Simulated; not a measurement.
# Simulated STM of 2 layers of LiCl on Cu(100), part 3 of 3

What would an STM show on 2 layers of LiCl on Cu(100) at several biases?

Plane-wave DFT, PBE-D3(BJ), built-in PAW (the session's first sound run).

So far. Step 2 (Relaxation): The work function of the upper face is 3.52 eV. Step 3 (Images and spectra): Over the biases and setpoints the corrugation runs from 0.018 to 0.38 Å.

## 5. The same run with other settings

Level of this step: plane-wave DFT, PBE-D3(BJ), built-in PAW; Tersoff-Hamann images.

Another changed input: it repeats the earlier run that gave the images with crystal.symmetry to detect: false and scf.lower_state_search to light; its output block differs too.

Input file input.yaml:

```yaml
crystal:
  lattice:
    - [3.63452886, 0.0, 0.0]
    - [0.0, 3.63452886, 0.0]
    - [0.0, 0.0, 27.585]
  atoms:
    - { symbol: Cu, position: [0.0, 0.5, 0.3081384811] }
    - { symbol: Cu, position: [0.5, 0.0, 0.3081384811] }
    - { symbol: Cu, position: [0.0, 0.0, 0.3735725938] }
    - { symbol: Cu, position: [0.5, 0.5, 0.3735725938] }
    - { symbol: Cu, position: [0.0, 0.5, 0.4374575372] }
    - { symbol: Cu, position: [0.5, 0.0, 0.4374575372] }
    - { symbol: Cu, position: [0.0, 0.0, 0.497484793] }
    - { symbol: Cu, position: [0.5, 0.5, 0.5019697981] }
    - { symbol: Cl, position: [0.5, 0.5, 0.596811638] }
    - { symbol: Li, position: [0.0, 0.0, 0.6002739043] }
    - { symbol: Cl, position: [0.0, 0.0, 0.6904141468] }
    - { symbol: Li, position: [0.5, 0.5, 0.6834634941] }
  symmetry: { detect: false }
kpoints:
  mp_grid: { grid: [16, 16, 1] }
hamiltonian:
  xc: pbe
  dispersion: d3bj
scf:
  occupations: { method: fermi_dirac, width: 0.05 }
  convergence: { dr2_threshold: 1.0e-09 }
  n_extra_bands: 25
  lower_state_search: light
efield:
  axis: 3
  dipole_correction: true
  ramp_position: 0.97
  ramp_width: 0.06
output:
  band_densities: [{ e_range: [-0.7, 0] }, { e_range: [0, 0.7] }]
  write_potential: true
  write_density: true
  volumetric_format: npy
```

The run is started by

```sh
dft run input.yaml --threads 4 --pin off --max-ram 6144MiB --backend cpu --events-out ev --progress --plain --runs-dir out
```

Numbers of over 12 decimals in the logs are rounded to 6 here.

What it wrote:

```text
[...]
Crystal: 12 atoms, lattice volume = 364.392 Å³
Basis set: ecut = 420 eV, 7077 PW (Γ)
Bands: 111, of which v1, the nominal top of the filled ones, is band 86 counted from 1 (85 counted from 0)
Symmetry: 1 space group operations
k-points: 130 of 256 (time reversal used)
[...]
SCF iter   1: F=—  HF=-55578.706514 eV  |F-HF|=—  |Δ(HF+E_count)|=         —  Δρ=1.34e-3  dr2=1.81e-2  ethr=1.77e-3  p=0.056 e·Å  D=2.77e-2 V/Å  ΔV_dip=-0.77 eV  dr2_dipole=9.02e-5  V_vac-E_F(+/−)=3.69/4.45 eV  ⟨swp⟩=6.6  Hψ=60684  notcnv=0  defer=1563
[...]
SCF iter  14: F=-55578.713854 eV  HF=-55578.713854 eV  |F-HF|=3.13e-10  |Δ(HF+E_count)|=   2.23e-9  Δρ=3.03e-7  dr2=3.32e-10  ethr=1.00e-12  p=0.070 e·Å  D=3.48e-2 V/Å  ΔV_dip=-0.96 eV  dr2_dipole=2.82e-11  V_vac-E_F(+/−)=3.52/4.48 eV  ⟨swp⟩=3.1  Hψ=32716  notcnv=0
SCF 1 converged in 14 iterations: F = -55578.713854 eV  dr2 = 3.32e-10
[...]
SCF converged after 14 iterations
Free energy (F): -55578.713854 eV
[...]
Internal energy: -55578.690316 eV  (E = F + TS)
E sigma→0 (E₀):  -55578.702085 eV
Entropy (-TS):   -0.023538 eV (-1.962 meV/atom)
Fermi energy:    3.127274 eV
Dipole field:    D = 0.034829 V/Å  (p = 0.070138 e·Å, saw-weighted, corrected)
Work function:   Φ+ = 3.5185 eV   Φ− = 4.4793 eV
[...]
--- Band table (eV; the first three rows and the last of 130) ---
  k-point 0: bands = [... 82 lower, 1.6903, 1.8763, 2.0618, 3.0444, 4.6147, 5.3788, 5.3788, 5.6407, ... 21 higher]
  k-point 1: bands = [... 82 lower, 1.6902, 1.8477, 2.0281, 3.1165, 4.7013, 5.0585, 5.4842, 5.6809, ... 21 higher]
  k-point 2: bands = [... 82 lower, 1.7187, 1.7770, 1.9417, 3.3110, 4.3181, 4.9446, 5.7806, 5.7843, ... 21 higher]
  k-point 129: bands = [... 82 lower, 2.5956, 2.7657, 2.7657, 2.7924, 2.9275, 2.9275, 3.0717, 3.0731, ... 21 higher]
--- Band densities, each state counted as filled ---
  window                                       electrons  max residual (eV)  cut levels
  e_range: [-0.7, 0]                            1.914062             3.1e-6           0
  e_range: [0, 0.7]                             1.906250             4.8e-4           0
```

Wall time 3.1 min (4 threads of AMD EPYC 7B13 (Zen 3), shared host); peak memory 5 GiB; 12 min of CPU time.

This step gave:

```
decay constant at +0.7 V : 0.9647 Å⁻¹
```

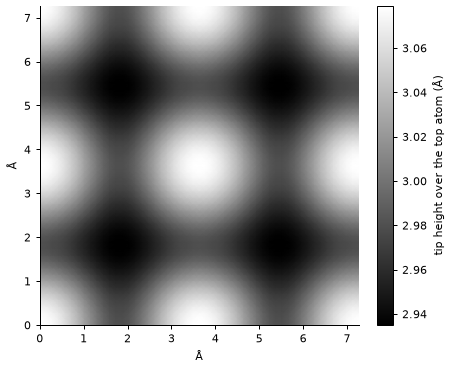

Tip height over the top atom over a1 and a2. Constant current at the density 1.115e-06 e/Å^3, sample bias -0.7 V. The cell is repeated, with its origin at the lower left corner.

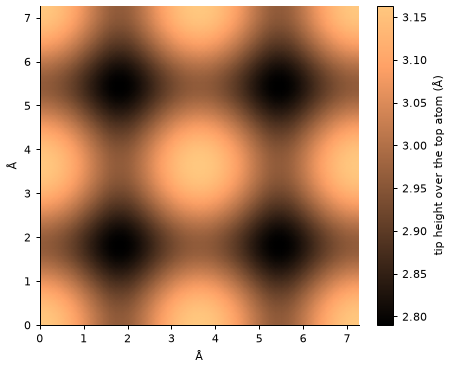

Tip height over the top atom over a1 and a2. Constant current at the density 1.779e-06 e/Å^3, sample bias +0.7 V. The cell is repeated, with its origin at the lower left corner.

```tsv
quantity	this run	earlier run	difference
work function, upper face (eV)	3.519	3.519	-3.3e-7
work function, lower face (eV)	4.479	4.479	6.3e-7
dipole along the normal (e·Å)	0.07014	0.07014	7.0e-8
decay constant at -0.7 V (Å⁻¹)	1.028	1.028	-2.0e-7
corrugation at -0.7 V, setpoint from 3 Å (Å)	0.1451	0.1451	-1.2e-7
decay constant at +0.7 V (Å⁻¹)	0.9647	0.9646	3.5e-5
corrugation at +0.7 V, setpoint from 3 Å (Å)	0.3755	0.3755	-2.3e-5
```

Nothing in the table moves by 0.01 in its unit (for the dipole 0.5 % and 5e-5 e·Å).

## 6. Summary of results

```json
{
 "work function": "3.52 eV",
 "filled states, sample bias -0.2 V, setpoint the mean density at 3 Å": "corrugation 0.14 Å, highest over Cl",
 "filled states, sample bias -0.2 V, setpoint the mean density at 5 Å": "corrugation 0.018 Å, highest over Cl",
 "filled states, sample bias -0.7 V, setpoint the mean density at 3 Å": "corrugation 0.15 Å, highest over Cl",
 "filled states, sample bias -0.7 V, setpoint the mean density at 5 Å": "corrugation 0.020 Å, highest over Cl",
 "filled states, sample bias -1.5 V, setpoint the mean density at 3 Å": "corrugation 0.23 Å, highest over Cl",
 "filled states, sample bias -1.5 V, setpoint the mean density at 5 Å": "corrugation 0.041 Å, highest over Cl",
 "empty states, sample bias +0.2 V, setpoint the mean density at 3 Å": "corrugation 0.35 Å, highest over Cl",
 "empty states, sample bias +0.2 V, setpoint the mean density at 5 Å": "corrugation 0.061 Å, highest over Cl",
 "empty states, sample bias +0.7 V, setpoint the mean density at 3 Å": "corrugation 0.38 Å, highest over Cl",
 "empty states, sample bias +0.7 V, setpoint the mean density at 5 Å": "corrugation 0.077 Å, highest over Cl",
 "empty states, sample bias +1.5 V, setpoint the mean density at 3 Å": "corrugation 0.15 Å, highest over Cl",
 "empty states, sample bias +1.5 V, setpoint the mean density at 5 Å": "corrugation 0.025 Å, highest over Cl"
}
```

The bright spots lie over Cl in the filled states and over Cl in the empty states, with corrugations from 0.018 to 0.38 Å. Between 3 and 5 Å the density falls as exp(−2κz) with κ from 0.83 to 1.08 Å⁻¹, so the current drops by a factor of 5.3 to 8.8 per ångström. The Tersoff-Hamann model takes an s-wave tip and leaves out forces between tip and sample. The metal is strained in the plane to fit the layer, and one registry was run.

[Logs are printed without paths, hosts, clocks, repeated set-up lines and the standing remarks that a program may print on its own settings, such as how far it seeks lower states.]

[Hosts, paths, dates, database ids (printed as entryN), source tags and the programs' standing remarks are cut or masked in the printed files.]
